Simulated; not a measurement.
# La on Pb(111): change of the work function, part 2 of 5

How does La on the bridge site change the work function of Pb(111) as the layer fills?

Plane-wave DFT, PBE, built-in PAW (the session's first sound run).

So far, work function, upper face (eV): step 2 (the clean slab) 3.75.

## (3) Adsorbate added, k-mesh 4×4×1, coverage 0.111 ML

System of this step: La/Pb(111). The cell holds 37 atoms: 36 Pb and 1 La. Its edges and angles: a = 10.501 Å, b = 10.501 Å, c = 29.949 Å, α = 90.0°, β = 90.0°, γ = 60.0°. Vacuum lies along c.

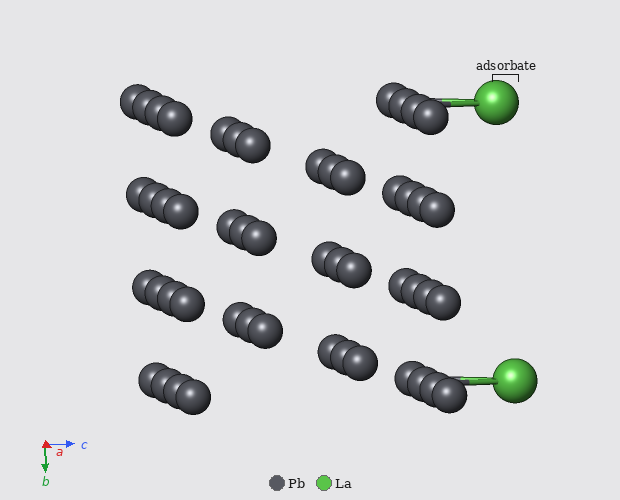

The cell of this step (lead dark grey, lanthanum green). Bonds to atoms that aren't drawn are left out. Some periodic images of atoms are drawn too.

The clean slab as it ended is repeated in the plane and the adsorbate is set on one face; the cell's size fixes the coverage, and the k-mesh shrinks with it to keep the sampling density about even. Adsorbate and upper layers relax, since the dipole depends on the height.

input.yaml

```yaml
crystal:
  lattice:
    - [10.5005357007, 1.0e-10, 0.0]
    - [5.2502678503, 9.0937306702, 0.0]
    - [0.0, 0.0, 29.949468674]
  atoms:
    - { symbol: Pb, position: [0.0, 0.0, 0.3005061658] }
    - { symbol: Pb, position: [0.1111111111, 0.1111111111, 0.3959296895] }
    - { symbol: Pb, position: [0.2222222222, 0.2222222222, 0.4964134609] }
    - { symbol: Pb, position: [0.0, 0.0, 0.590399668] }
    - { symbol: Pb, position: [0.0, 0.3333333333, 0.3005061658] }
    - { symbol: Pb, position: [0.1111111111, 0.4444444444, 0.3959296895] }
    - { symbol: Pb, position: [0.2222222222, 0.5555555556, 0.4964134609] }
    - { symbol: Pb, position: [0.0, 0.3333333333, 0.590399668] }
    - { symbol: Pb, position: [0.0, 0.6666666667, 0.3005061658] }
    - { symbol: Pb, position: [0.1111111111, 0.7777777778, 0.3959296895] }
    - { symbol: Pb, position: [0.2222222222, 0.8888888889, 0.4964134609] }
    - { symbol: Pb, position: [0.0, 0.6666666667, 0.590399668] }
    - { symbol: Pb, position: [0.3333333333, 0.0, 0.3005061658] }
    - { symbol: Pb, position: [0.4444444444, 0.1111111111, 0.3959296895] }
    - { symbol: Pb, position: [0.5555555556, 0.2222222222, 0.4964134609] }
    - { symbol: Pb, position: [0.3333333333, 0.0, 0.590399668] }
    - { symbol: Pb, position: [0.3333333333, 0.3333333333, 0.3005061658] }
    - { symbol: Pb, position: [0.4444444444, 0.4444444444, 0.3959296895] }
    - { symbol: Pb, position: [0.5555555556, 0.5555555556, 0.4964134609] }
    - { symbol: Pb, position: [0.3333333333, 0.3333333333, 0.590399668] }
    - { symbol: Pb, position: [0.3333333333, 0.6666666667, 0.3005061658] }
    - { symbol: Pb, position: [0.4444444444, 0.7777777778, 0.3959296895] }
    - { symbol: Pb, position: [0.5555555556, 0.8888888889, 0.4964134609] }
    - { symbol: Pb, position: [0.3333333333, 0.6666666667, 0.590399668] }
    - { symbol: Pb, position: [0.6666666667, 0.0, 0.3005061658] }
    - { symbol: Pb, position: [0.7777777778, 0.1111111111, 0.3959296895] }
    - { symbol: Pb, position: [0.8888888889, 0.2222222222, 0.4964134609] }
    - { symbol: Pb, position: [0.6666666667, 0.0, 0.590399668] }
    - { symbol: Pb, position: [0.6666666667, 0.3333333333, 0.3005061658] }
    - { symbol: Pb, position: [0.7777777778, 0.4444444444, 0.3959296895] }
    - { symbol: Pb, position: [0.8888888889, 0.5555555556, 0.4964134609] }
    - { symbol: Pb, position: [0.6666666667, 0.3333333333, 0.590399668] }
    - { symbol: Pb, position: [0.6666666667, 0.6666666667, 0.3005061658] }
    - { symbol: Pb, position: [0.7777777778, 0.7777777778, 0.3959296895] }
    - { symbol: Pb, position: [0.8888888889, 0.8888888889, 0.4964134609] }
    - { symbol: Pb, position: [0.6666666667, 0.6666666667, 0.590399668] }
    - { symbol: La, position: [0.1666666667, 0.0, 0.6994938342] }
kpoints:
  mp_grid: { grid: [4, 4, 1] }
hamiltonian:
  xc: pbe
scf:
  occupations: { method: fermi_dirac, width: 0.1 }
  convergence: { dr2_threshold: 1.0e-08 }
efield:
  axis: 3
  dipole_correction: true
  ramp_position: 0.97
  ramp_width: 0.06
relax:
  f_tol: 0.02
  max_steps: 60
  constraints:
    - { sites: [0, 1, 4, 5, 8, 9, 12, 13, 16, 17, 20, 21, 24, 25, 28, 29, 32, 33] }
output:
  bader: true
  write_potential: true
  write_density: true
  volumetric_format: npy
```

Command:

```console
$ dft run input.yaml --threads 4 --pin off --max-ram 12288MiB --backend cpu --events-out ev --progress --plain --runs-dir out
```

Numbers of over 12 decimals in the logs are rounded to 6 here.

What it wrote:

```text
[...]
Crystal: 37 atoms, lattice volume = 2859.846 Å³
Basis set: ecut = 420 eV, 56015 PW (Γ), exchange–correlation on 144×144×432 points (8 copies of the dense FFT grid, shifted against one another)
Bands: 309, of which v1, the nominal top of the filled ones, is band 258 counted from 1 (257 counted from 0)
Symmetry: 2 space group operations
[...]
k-points: 7 of 16 (time reversal used)
[...]
SCF iter   1: F=—  HF=-434876.143029 eV  |F-HF|=—  |Δ(HF+E_count)|=         —  Δρ=1.42e-2  dr2=2.72e1  ethr=1.77e-3  p=0.676 e·Å  D=4.28e-2 V/Å  ΔV_dip=-1.28 eV  dr2_dipole=9.45e0  V_vac-E_F(+/−)=2.52/3.80 eV  ⟨swp⟩=7.0  Hψ=8412  notcnv=0
[...]
SCF iter  14: F=-434875.891954 eV  HF=-434875.891954 eV  |F-HF|=3.09e-9  |Δ(HF+E_count)|=   2.97e-9  Δρ=2.05e-7  dr2=5.83e-9  ethr=1.94e-12  p=0.488 e·Å  D=3.09e-2 V/Å  ΔV_dip=-0.92 eV  dr2_dipole=9.76e-10  V_vac-E_F(+/−)=2.81/3.73 eV  ⟨swp⟩=9.0  Hψ=16228  notcnv=0
SCF 1 converged in 14 iterations: F = -434875.891954 eV  dr2 = 5.83e-9
[...]
relax step   1: F+E_penalty+E_count = -434875.89195405 eV  Δ(F+E_penalty+E_count) = +0.000e0 eV  max|allowed force component| = 1.499e0 eV/Å  Δτ_max = 0.0000 Å  (14 SCF iters, accepted)
[...]
SCF iter  13: F=-434876.242126 eV  HF=-434876.242126 eV  |F-HF|=1.05e-9  |Δ(HF+E_count)|=   5.82e-9  Δρ=1.57e-7  dr2=2.14e-9  ethr=1.94e-12  p=0.545 e·Å  D=3.45e-2 V/Å  ΔV_dip=-1.03 eV  dr2_dipole=1.25e-11  V_vac-E_F(+/−)=2.68/3.72 eV  ⟨swp⟩=8.7  Hψ=14592  notcnv=0
SCF 2 converged in 13 iterations: F = -434876.242126 eV  dr2 = 2.14e-9
[...]
relax step   2: F+E_penalty+E_count = -434876.24212570 eV  Δ(F+E_penalty+E_count) = -3.502e-1 eV  max|allowed force component| = 1.513e0 eV/Å  Δτ_max = 0.1986 Å  (13 SCF iters, accepted)
SCF iter   1: F=—  HF=-434876.587847 eV  |F-HF|=—  |Δ(HF+E_count)|=         —  Δρ=1.33e-3  dr2=1.93e-1  ethr=2.62e-4  p=0.545 e·Å  D=3.45e-2 V/Å  ΔV_dip=-1.03 eV  dr2_dipole=2.62e-3  V_vac-E_F(+/−)=2.69/3.72 eV  ⟨swp⟩=12.1  Hψ=8727  notcnv=0
[...]
SCF iter  12: F=-434876.564563 eV  HF=-434876.564563 eV  |F-HF|=1.75e-9  |Δ(HF+E_count)|=   1.34e-9  Δρ=2.34e-7  dr2=4.19e-9  ethr=1.94e-12  p=0.599 e·Å  D=3.79e-2 V/Å  ΔV_dip=-1.14 eV  dr2_dipole=1.78e-10  V_vac-E_F(+/−)=2.57/3.70 eV  ⟨swp⟩=9.7  Hψ=14144  notcnv=0
SCF 3 converged in 12 iterations: F = -434876.564563 eV  dr2 = 4.19e-9
relax step   3: F+E_penalty+E_count = -434876.56456277 eV  Δ(F+E_penalty+E_count) = -3.224e-1 eV  max|allowed force component| = 1.248e0 eV/Å  Δτ_max = 0.1957 Å  (12 SCF iters, accepted)
[...]
relax step   4: F+E_penalty+E_count = -434876.78194162 eV  Δ(F+E_penalty+E_count) = -2.174e-1 eV  max|allowed force component| = 6.368e-1 eV/Å  Δτ_max = 0.1948 Å  (12 SCF iters, accepted)
[...]
relax step   5: F+E_penalty+E_count = -434876.97996207 eV  Δ(F+E_penalty+E_count) = -1.980e-1 eV  max|allowed force component| = 4.047e-1 eV/Å  Δτ_max = 0.2000 Å  (11 SCF iters, accepted)
[...]
relax step   6: F+E_penalty+E_count = -434877.10868532 eV  Δ(F+E_penalty+E_count) = -1.287e-1 eV  max|allowed force component| = 1.395e-1 eV/Å  Δτ_max = 0.1947 Å  (10 SCF iters, accepted)
[...]
relax step   7: F+E_penalty+E_count = -434877.14988217 eV  Δ(F+E_penalty+E_count) = -4.120e-2 eV  max|allowed force component| = 8.740e-2 eV/Å  Δτ_max = 0.2000 Å  (10 SCF iters, accepted)
[...]
relax step   8: F+E_penalty+E_count = -434877.16244026 eV  Δ(F+E_penalty+E_count) = -1.256e-2 eV  max|allowed force component| = 4.445e-2 eV/Å  Δτ_max = 0.1236 Å  (10 SCF iters, accepted)
[...]
relax step   9: F+E_penalty+E_count = -434877.16450221 eV  Δ(F+E_penalty+E_count) = -2.062e-3 eV  max|allowed force component| = 2.293e-2 eV/Å  Δτ_max = 0.0893 Å  (9 SCF iters, accepted)
SCF iter   1: F=—  HF=-434877.164389 eV  |F-HF|=—  |Δ(HF+E_count)|=         —  Δρ=1.81e-4  dr2=1.61e-3  ethr=7.28e-6  p=0.590 e·Å  D=3.73e-2 V/Å  ΔV_dip=-1.12 eV  dr2_dipole=1.63e-5  V_vac-E_F(+/−)=2.56/3.68 eV  ⟨swp⟩=11.9  Hψ=8297  notcnv=0
[...]
SCF iter   8: F=-434877.165429 eV  HF=-434877.165429 eV  |F-HF|=4.54e-9  |Δ(HF+E_count)|=   7.33e-9  Δρ=1.52e-7  dr2=1.21e-9  ethr=1.94e-12  p=0.588 e·Å  D=3.72e-2 V/Å  ΔV_dip=-1.11 eV  dr2_dipole=1.23e-10  V_vac-E_F(+/−)=2.56/3.68 eV  ⟨swp⟩=9.1  Hψ=15314  notcnv=0
SCF 10 converged in 8 iterations: F = -434877.165429 eV  dr2 = 1.21e-9
relax step  10: F+E_penalty+E_count = -434877.16542950 eV  Δ(F+E_penalty+E_count) = -9.273e-4 eV  max|allowed force component| = 5.748e-3 eV/Å  Δτ_max = 0.0210 Å  (8 SCF iters, accepted)
NSCF: frozen V_eff on 7 k-points
[...]
SCF converged after 8 iterations
Free energy (F): -434877.165429 eV
[...]
Internal energy: -434876.516756 eV  (E = F + TS)
E sigma→0 (E₀):  -434876.841093 eV
Entropy (-TS):   -0.648673 eV (-17.532 meV/atom)
Fermi energy:    2.478132 eV
Dipole field:    D = 0.037177 V/Å  (p = 0.587560 e·Å, saw-weighted, corrected)
Work function:   Φ+ = 2.5635 eV   Φ− = 3.6769 eV
[...]
--- Forces (eV/Å), atoms counted from 1 ---
  atom   1  Pb    -0.02160090    -0.01142612     0.11672095
  atom   2  Pb    -0.00000000     0.02601775    -0.06579587
  atom   3  Pb     0.00063089     0.00030752    -0.00223777
  atom   4  Pb     0.00164344    -0.00018281     0.00106951
  atom   5  Pb    -0.00000000     0.00233780     0.07627080
  atom   6  Pb     0.00052215     0.02130587    -0.04617144
  atom   7  Pb     0.00177009     0.00038842    -0.00564741
  atom   8  Pb     0.00000000    -0.00098390     0.00288943
  atom   9  Pb    -0.01956034    -0.00813061     0.06852318
  atom  10  Pb     0.02653646     0.00440733    -0.09704272
  atom  11  Pb    -0.00000000     0.00028785    -0.00232481
  atom  12  Pb     0.00270148    -0.00500090    -0.00039640
  atom  13  Pb     0.02160090    -0.01142612     0.11672095
  atom  14  Pb    -0.00405614     0.01426745    -0.06186499
  atom  15  Pb     0.00000000    -0.00082077    -0.00299498
  atom  16  Pb    -0.00164344    -0.00018281     0.00106951
  atom  17  Pb     0.02651977     0.02289632     0.06569594
  atom  18  Pb     0.00000000    -0.01743460    -0.02795273
  atom  19  Pb    -0.00177009     0.00038842    -0.00564741
  atom  20  Pb     0.00127812    -0.00090632     0.00219130
  atom  21  Pb     0.00000000    -0.00085783     0.07826401
  atom  22  Pb    -0.02653646     0.00440733    -0.09704272
  atom  23  Pb    -0.00109515    -0.00104614    -0.00022533
  atom  24  Pb     0.00000000    -0.00048441     0.00202494
  atom  25  Pb    -0.00000000     0.00370888     0.03654241
  atom  26  Pb     0.00405614     0.01426745    -0.06186499
  atom  27  Pb    -0.00063089     0.00030752    -0.00223777
  atom  28  Pb    -0.00000000     0.00574782     0.00143987
  atom  29  Pb    -0.02651977     0.02289632     0.06569594
  atom  30  Pb    -0.00052215     0.02130587    -0.04617144
  atom  31  Pb    -0.00000000     0.00145072    -0.00181560
  atom  32  Pb    -0.00127812    -0.00090632     0.00219130
  atom  33  Pb     0.01956034    -0.00813061     0.06852318
  atom  34  Pb     0.00000000    -0.09335547    -0.17537730
  atom  35  Pb     0.00109515    -0.00104614    -0.00022533
  atom  36  Pb    -0.00270148    -0.00500090    -0.00039640
  atom  37  La    -0.00000000     0.00061099    -0.00238404
  max |Σ_I F_I| component: 1.58e-5 eV/Å
--- Band table (eV; the first three rows and the last of 7) ---
  k-point 0: bands = [... 254 lower, 1.8271, 1.8401, 1.8678, 1.8822, 1.9940, 2.0251, 2.0784, 2.1190, ... 47 higher]
  k-point 1: bands = [... 254 lower, 1.9689, 2.0047, 2.0650, 2.2092, 2.2655, 2.4041, 2.4142, 2.4434, ... 47 higher]
  k-point 2: bands = [... 254 lower, 2.4260, 2.6319, 2.7826, 2.8704, 2.9341, 2.9459, 2.9628, 3.0062, ... 47 higher]
  k-point 6: bands = [... 254 lower, 2.4963, 2.6034, 2.7338, 2.7943, 2.8487, 2.8748, 2.9860, 3.0313, ... 47 higher]
--- Relaxed structure (10 steps of the walk, 10 accepted, 0 SCFs on fresh bases) ---
  F+E_penalty+E_count = -434877.16542950 eV   max|allowed force component| = 5.748e-3 eV/Å
  atoms:
    - { symbol: Pb, position: [1.6666657356025484e-11, 0.0, 0.3005061658] }
    - { symbol: Pb, position: [0.111111, 0.111111, 0.3959296895] }
    - { symbol: Pb, position: [0.216757, 0.231350, 0.497094] }
    - { symbol: Pb, position: [-0.023013, -0.00499325, 0.583444] }
    - { symbol: Pb, position: [1.666661253452162e-11, 0.333333, 0.3005061658] }
    - { symbol: Pb, position: [0.111111, 0.444444, 0.3959296895] }
    - { symbol: Pb, position: [0.219339, 0.561361, 0.500662] }
    - { symbol: Pb, position: [0.012852, 0.307630, 0.598396] }
    - { symbol: Pb, position: [-3.333344711364816e-11, 0.666667, 0.3005061658] }
    - { symbol: Pb, position: [0.111111, 0.7777777778, 0.3959296895] }
    - { symbol: Pb, position: [0.220606, 0.892122, 0.494611] }
    - { symbol: Pb, position: [0.00202829, 0.651845, 0.593586] }
    - { symbol: Pb, position: [0.333333, 0, 0.3005061658] }
    - { symbol: Pb, position: [0.444444, 0.111111, 0.3959296895] }
    - { symbol: Pb, position: [0.552442, 0.228449, 0.497884] }
    - { symbol: Pb, position: [0.361339, -0.00499325, 0.583444] }
    - { symbol: Pb, position: [0.333333, 0.333333, 0.3005061658] }
    - { symbol: Pb, position: [0.444444, 0.444444, 0.3959296895] }
    - { symbol: Pb, position: [0.552633, 0.561361, 0.500662] }
    - { symbol: Pb, position: [0.334619, 0.334475, 0.593847] }
    - { symbol: Pb, position: [0.333333, 0.666667, 0.3005061658] }
    - { symbol: Pb, position: [0.444444, 0.7777777778, 0.3959296895] }
    - { symbol: Pb, position: [0.556941, 0.890780, 0.493833] }
    - { symbol: Pb, position: [0.333348, 0.666637, 0.596301] }
    - { symbol: Pb, position: [0.666667, 0, 0.3005061658] }
    - { symbol: Pb, position: [0.777778, 0.111111, 0.3959296895] }
    - { symbol: Pb, position: [0.885227, 0.231350, 0.497094] }
    - { symbol: Pb, position: [0.668967, -0.00460085, 0.590459] }
    - { symbol: Pb, position: [0.666667, 0.333333, 0.3005061658] }
    - { symbol: Pb, position: [0.777778, 0.444444, 0.3959296895] }
    - { symbol: Pb, position: [0.886488, 0.560358, 0.497297] }
    - { symbol: Pb, position: [0.664240, 0.334475, 0.593847] }
    - { symbol: Pb, position: [0.666667, 0.666667, 0.3005061658] }
    - { symbol: Pb, position: [0.777778, 0.7777777778, 0.3959296895] }
    - { symbol: Pb, position: [0.885612, 0.890780, 0.493833] }
    - { symbol: Pb, position: [0.679460, 0.651845, 0.593586] }
    - { symbol: La, position: [0.182006, -0.030679, 0.660888] }
--- Bader charges: 37 sites ---
  site symbol  charge [e]  shift [e]
     0     Pb      0.0008     0.0000
     1     Pb     -0.0088     0.0000
     2     Pb      0.0289     0.0000
     3     Pb     -0.3328     0.0000
     4     Pb      0.0002     0.0000
     5     Pb     -0.0034     0.0000
     6     Pb      0.0123     0.0000
     7     Pb     -0.1948     0.0000
     8     Pb      0.0069     0.0000
     9     Pb     -0.0119     0.0000
    10     Pb      0.0678     0.0000
    11     Pb     -0.0170     0.0000
    12     Pb      0.0008     0.0000
    13     Pb      0.0011     0.0000
    14     Pb     -0.0010     0.0000
    15     Pb     -0.3328     0.0000
    16     Pb     -0.0017     0.0000
    17     Pb      0.0043     0.0000
    18     Pb      0.0123     0.0000
    19     Pb     -0.0171     0.0000
    20     Pb      0.0012     0.0000
    21     Pb     -0.0119     0.0000
    22     Pb      0.0357     0.0000
    23     Pb     -0.2603     0.0000
    24     Pb     -0.0018     0.0000
    25     Pb      0.0010     0.0000
    26     Pb      0.0290     0.0000
    27     Pb      0.0019     0.0000
    28     Pb     -0.0016     0.0000
    29     Pb     -0.0034     0.0000
    30     Pb      0.0009     0.0000
    31     Pb     -0.0171     0.0000
    32     Pb      0.0069     0.0000
    33     Pb     -0.0149     0.0000
    34     Pb      0.0357     0.0000
    35     Pb     -0.0170     0.0000
    36     La      1.0012     0.0000
  estimated error of the sums over rays = 3.7e-4 e
```

Run time: 53 min. Hardware: 4 threads of Arm Neoverse V2, shared host; peak memory 9.4 GiB.

Relaxation path:

| step | energy less that of the first step (eV) | largest force component (eV/Å) |
| --- | --- | --- |
| 1 | 0.0000 | 1.4985 |
| 2 | -0.3502 | 1.5126 |
| 3 | -0.6726 | 1.2482 |
| 4 | -0.8900 | 0.6368 |
| 5 | -1.0880 | 0.4047 |
| 6 | -1.2167 | 0.1395 |
| 7 | -1.2579 | 0.0874 |
| 8 | -1.2705 | 0.0444 |
| 9 | -1.2725 | 0.0229 |
| 10 | -1.2735 | 0.0057 |

The run keeps the 2 symmetry operations that it works with, so distortions that break them were not tested.

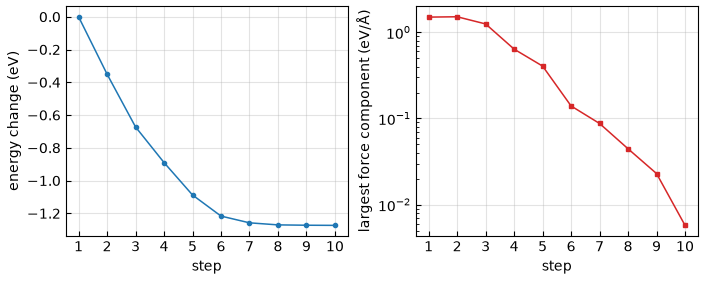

Energy and largest force along the relaxation.

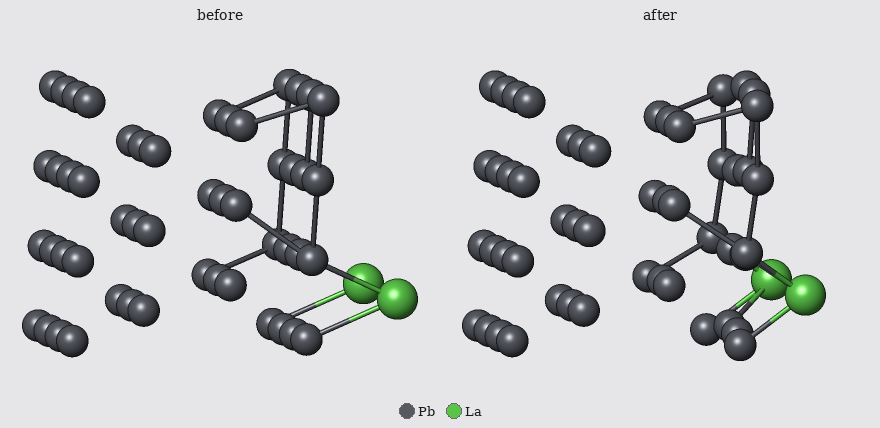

Before and after, at one scale. Bonds to atoms that aren't drawn are left out.

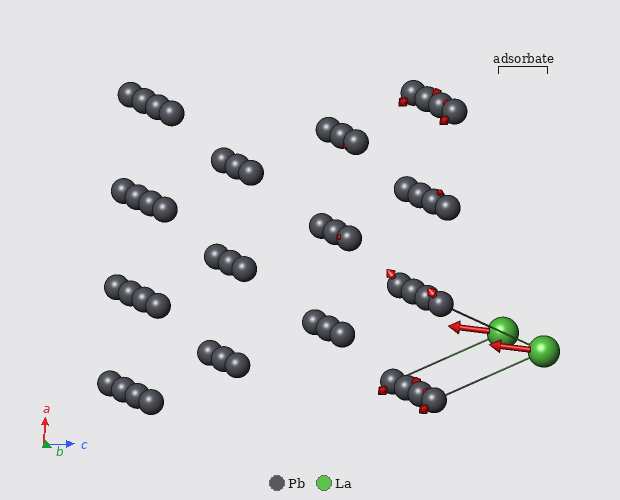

Displacements in the relaxation, exaggerated; the longest in the cell stands for 1.19 Å. Bonds to atoms that aren't drawn are left out. Some periodic images of atoms are drawn too.

The atoms that moved most (Å):

```csv
atom,dx,dy,dz,length
La37,0.000,-0.279,-1.156,1.189
Pb4,-0.268,-0.045,-0.208,0.342
Pb16,0.268,-0.045,-0.208,0.342
Pb8,0.000,-0.234,0.239,0.335
Pb24,0.000,0.000,0.177,0.177
Pb36,0.057,-0.135,0.095,0.175
Pb12,-0.057,-0.135,0.095,0.175
Pb7,0.000,0.053,0.127,0.138
```

Final coordinates:

```
Pb La
1.0
    10.50054    0.00000    0.00000
     5.25027    9.09373    0.00000
     0.00000    0.00000   29.94947
Pb La
36 1
Direct
  0.00000 0.00000 0.30051
  0.11111 0.11111 0.39593
  0.21676 0.23135 0.49709
  0.97699 0.99501 0.58344
  0.00000 0.33333 0.30051
  0.11111 0.44444 0.39593
  0.21934 0.56136 0.50066
  0.01285 0.30763 0.59840
  0.00000 0.66667 0.30051
  0.11111 0.77778 0.39593
  0.22061 0.89212 0.49461
  0.00203 0.65185 0.59359
  0.33333 0.00000 0.30051
  0.44444 0.11111 0.39593
  0.55244 0.22845 0.49788
  0.36134 0.99501 0.58344
  0.33333 0.33333 0.30051
  0.44444 0.44444 0.39593
  0.55263 0.56136 0.50066
  0.33462 0.33447 0.59385
  0.33333 0.66667 0.30051
  0.44444 0.77778 0.39593
  0.55694 0.89078 0.49383
  0.33335 0.66664 0.59630
  0.66667 0.00000 0.30051
  0.77778 0.11111 0.39593
  0.88523 0.23135 0.49709
  0.66897 0.99540 0.59046
  0.66667 0.33333 0.30051
  0.77778 0.44444 0.39593
  0.88649 0.56036 0.49730
  0.66424 0.33447 0.59385
  0.66667 0.66667 0.30051
  0.77778 0.77778 0.39593
  0.88561 0.89078 0.49383
  0.67946 0.65185 0.59359
  0.18201 0.96932 0.66089
```

Numbers from this step:

```
energy at zero smearing        : -434876.8411 eV
work function, upper face      : 2.564 eV
work function, lower face      : 3.677 eV
dipole along the normal        : 0.5876 e·Å
step between the vacuum levels : -1.113 eV
```

(Part 2 of 5 ends here.)

[Logs are printed without paths, hosts, clocks, repeated set-up lines and the standing remarks that a program may print on its own settings, such as how far it seeks lower states.]

[Hosts, paths, dates, database ids (printed as entryN), source tags and the programs' standing remarks are cut or masked in the printed files.]

[Maps of the electrostatic potential energy from the program leave out the sawtooth potential of an applied field or a dipole correction, so their vacuum need not be flat; planar profiles and work functions include it.]
